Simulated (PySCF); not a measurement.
# NMR shielding calculation of C6H6F2O2

System: C6H6F2O2.
Method: GIAO PBE0/pcSseg-0 NMR shielding, non-relativistic, gas phase (PySCF 2.14.0).

The geometry comes from this level: GFN2-xTB. It belongs to a series of runs on one base structure; here: PBE0/pcSseg-0; grid level 1. Figures and captions count atoms from 1; the log counts them from 0 in places.

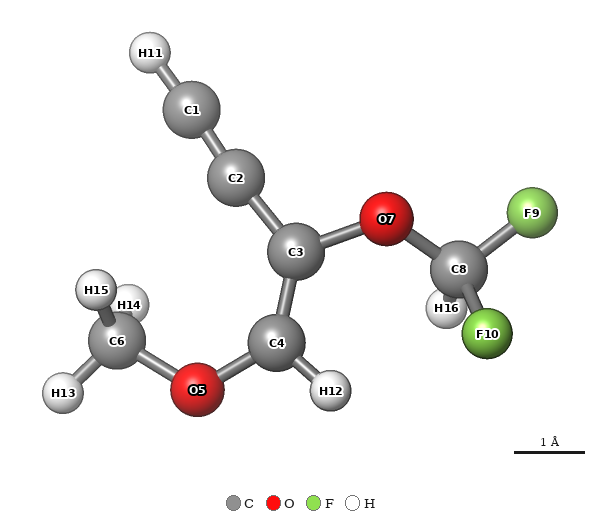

Figure 1. The structure (ball-and-stick view, seen on its broad side; atoms are numbered from 1 in the order of the input).

### Key numbers

- outcome: converged
- total energy: −580.294279 hartree
- HOMO: −6.84 eV
- LUMO: −0.83 eV
- dipole moment: 4.52 D
- isotropic shielding, C: 34.0 to 133.3 ppm
- isotropic shielding, O: 201.0 to 237.8 ppm
- isotropic shielding, F: 270.2 to 272.4 ppm
- isotropic shielding, H: 26.1 to 30.0 ppm
- hardware: 1 CPU thread, shared host
- wall time: 13 s
- peak memory: 0.62 GiB

### Notes

Settings chosen away from the usual ones: PBE0/pcSseg-0; grid level 1.

### The input
```
{"job": {"kind": "nmr", "xc": "PBE0", "basis": "pcSseg-0", "pop": false, "grid": 1}, "charge": 0, "multiplicity": 1}
C      1.305588     2.296327    -0.188601
C      0.612194     1.315708    -0.147636
C     -0.312827     0.246132    -0.135695
C     -0.093060    -1.051949     0.129736
O      1.028525    -1.690584     0.496332
C      2.233061    -0.964230     0.612330
O     -1.607392     0.681009    -0.492338
C     -2.644805     0.175118     0.186147
F     -3.650679     1.062293     0.161864
F     -3.144002    -0.950670    -0.401875
H      1.952910     3.121299    -0.213278
H     -0.912131    -1.756830     0.066202
H      2.985910    -1.692731     0.909047
H      2.152221    -0.184917     1.373638
H      2.512601    -0.507790    -0.339683
H     -2.425712    -0.089241     1.239882
```

The first line tells a small driver script what to run in PySCF; the rest is the geometry in Å.

Command:
```bash
OMP_NUM_THREADS=1 python <driver script> task.json out
```

### The program's output
```
final grid: 66872 points
cycle   1  E = -580.1395682048  dE =  1.780e+00  |g| = 8.726e-01  |ddm| = 4.357e+00
cycle   2  E = -579.9909789393  dE =  1.486e-01  |g| = 1.306e+00  |ddm| = 1.953e+00
cycle   3  E = -580.2903437375  dE = -2.994e-01  |g| = 1.302e-01  |ddm| = 1.132e+00
cycle   4  E = -580.2930306575  dE = -2.687e-03  |g| = 7.384e-02  |ddm| = 1.979e-01
cycle   5  E = -580.2941695832  dE = -1.139e-03  |g| = 2.134e-02  |ddm| = 7.592e-02
cycle   6  E = -580.2942701360  dE = -1.006e-04  |g| = 6.262e-03  |ddm| = 2.229e-02
cycle   7  E = -580.2942786062  dE = -8.470e-06  |g| = 1.566e-03  |ddm| = 6.789e-03
cycle   8  E = -580.2942791072  dE = -5.010e-07  |g| = 7.262e-04  |ddm| = 2.361e-03
cycle   9  E = -580.2942792269  dE = -1.197e-07  |g| = 8.941e-05  |ddm| = 7.512e-04
cycle  10  E = -580.2942792285  dE = -1.623e-09  |g| = 3.221e-05  |ddm| = 1.146e-04
cycle  11  E = -580.2942792287  dE = -1.662e-10  |g| = 1.615e-05  |ddm| = 4.300e-05
converged SCF energy = -580.2942792287

GIAO shielding tensors (ppm)
atom      isotropic    diamagn.    paramagn.     s11        s22        s33       span
  0 C       94.504     270.031    -175.527     28.385     58.989    196.137    167.751
  1 C      111.281     277.451    -166.170     16.592     18.772    298.479    281.887
  2 C       62.284     256.048    -193.764     -7.152     80.164    113.840    120.992
  3 C       34.040     248.806    -214.766    -63.541     47.201    118.460    182.000
  4 O      237.827     405.581    -167.754    121.382    227.597    364.503    243.121
  5 C      133.252     248.454    -115.202    105.037    116.185    178.536     73.499
  6 O      200.955     405.752    -204.797    149.939    210.395    242.530     92.591
  7 C       58.563     241.767    -183.204     38.703     60.348     76.638     37.935
  8 F      272.443     466.011    -193.567    184.780    296.871    335.679    150.899
  9 F      270.223     473.453    -203.230    178.843    276.390    355.436    176.593
 10 H       29.962      30.220      -0.259     26.310     26.979     36.595     10.285
 11 H       26.085      28.692      -2.607     21.454     25.816     30.985      9.531
 12 H       28.516      28.702      -0.186     24.099     27.150     34.298     10.199
 13 H       28.655      29.875      -1.219     24.347     28.252     33.367      9.020
 14 H       28.583      29.764      -1.182     24.308     28.095     33.345      9.037
 15 H       26.464      26.113       0.350     23.625     25.357     30.410      6.785
```

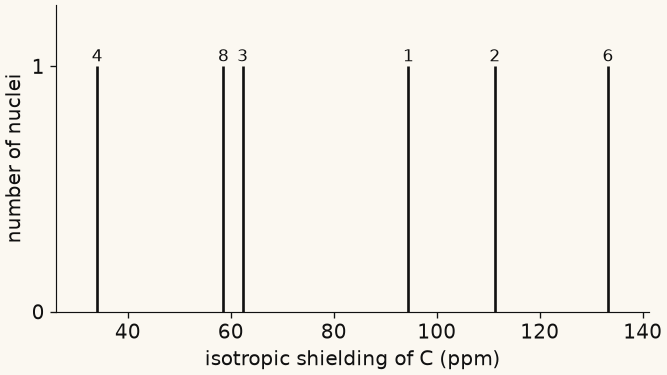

Figure 2. Isotropic shieldings of the carbon nuclei in this fixed geometry, labelled by atom number; shielding grows to the right, so chemical shift grows to the left. The least shielded is C4 (34.0 ppm), the most shielded C6 (133.3 ppm).

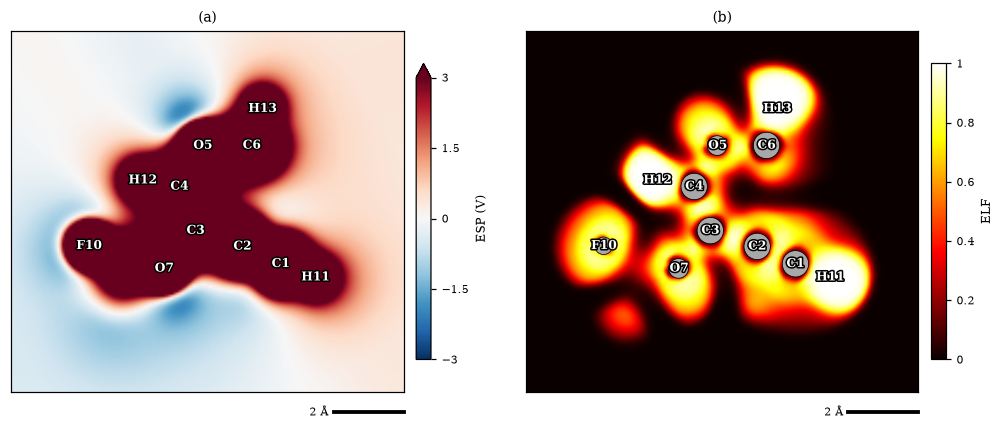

Figure 3. (a) electrostatic potential; (b) electron localisation function on the plane of atoms C4, C3 and O7. Grey discs, where drawn, cover atomic cores. The section cuts through C, O, F and H sites. C–C (1.20 Å): the ELF peaks at about 0.85 between the atoms; a double or triple bond. C–H (1.05 Å): the ELF climbs to about 1 towards the hydrogen, as it does in any bond to H; a covalent bond by its length. C–C (1.34 Å): the ELF peaks at about 0.95 between the atoms; a multiple bond by its length, whose ELF region spreads away from the axis.

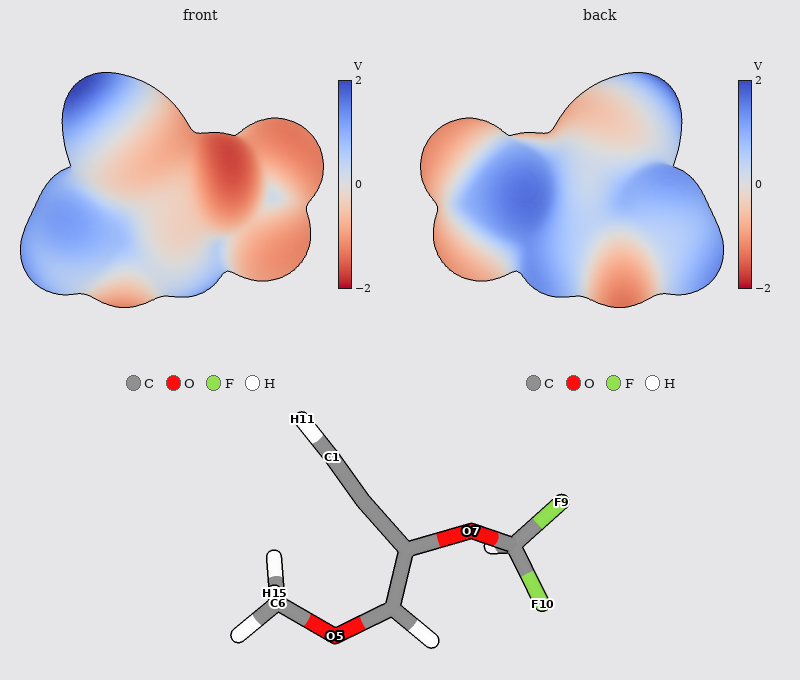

Figure 4. The molecular electrostatic potential painted on the density surface at 0.002 e/bohr³, seen at a tilt and from behind; the colour scale runs from red (negative) to blue (positive). The bare structure is drawn below in the same view. Its dipole moment is 4.52 D.

Hardware used: one thread of Arm Neoverse V1. The machine was shared with other jobs.
